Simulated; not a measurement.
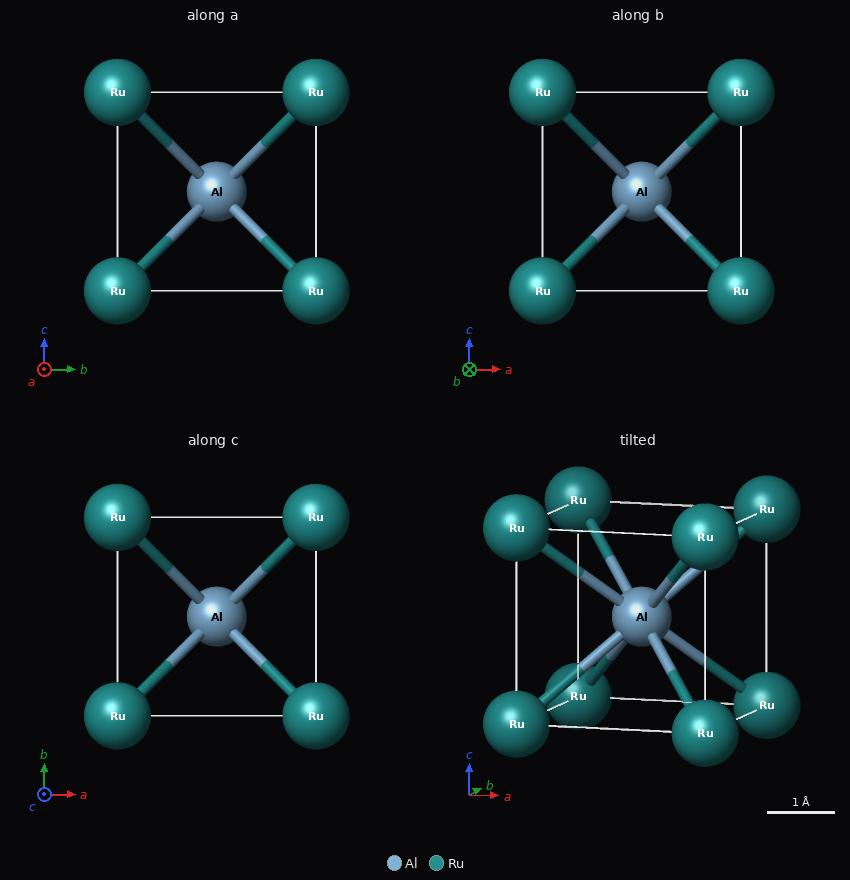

View along the a axis, along the b axis, along the c axis and slightly off an axis, drawn as a ball-and-stick model. The frame is the conventional unit cell; atoms at its boundary are shown with their periodic copies.

Lattice parameters: a = 3.0059 Å, b = 3.0059 Å, c = 3.0059 Å, α = 90.000°, β = 90.000°, γ = 90.000°.

Q: Record the structure as a CIF in P1 with every atom of the cell.

A:
```cif
data_structure
_symmetry_space_group_name_H-M 'P 1'
_symmetry_Int_Tables_number 1
_cell_length_a 3.0059
_cell_length_b 3.0059
_cell_length_c 3.0059
_cell_angle_alpha 90.000
_cell_angle_beta 90.000
_cell_angle_gamma 90.000
_cell_volume 27.16
loop_
_atom_site_label
_atom_site_type_symbol
_atom_site_fract_x
_atom_site_fract_y
_atom_site_fract_z
_atom_site_occupancy
Al1 Al 0.5000 0.5000 0.5000 1
Ru1 Ru 0.0000 0.0000 0.0000 1
```

The initial geometry was a structure type filled with these elements by a generator (whether the compound takes this form wasn't checked). It is drawn as it came out of a relaxation with DFT PBE, scalar-relativistic, plane waves, PAW.

Timing: the PBE cell relaxation behind this (2 atoms in its input) took 24 s of wall time on one thread of Arm Neoverse V1, with a peak memory of 0.37 GiB. The command was `dft run input.yaml --threads 1 --pin off --max-ram 2048MiB --backend cpu --events-out ev --progress --plain --runs-dir out`. The host was shared, so the time is rough. The program was a development build.
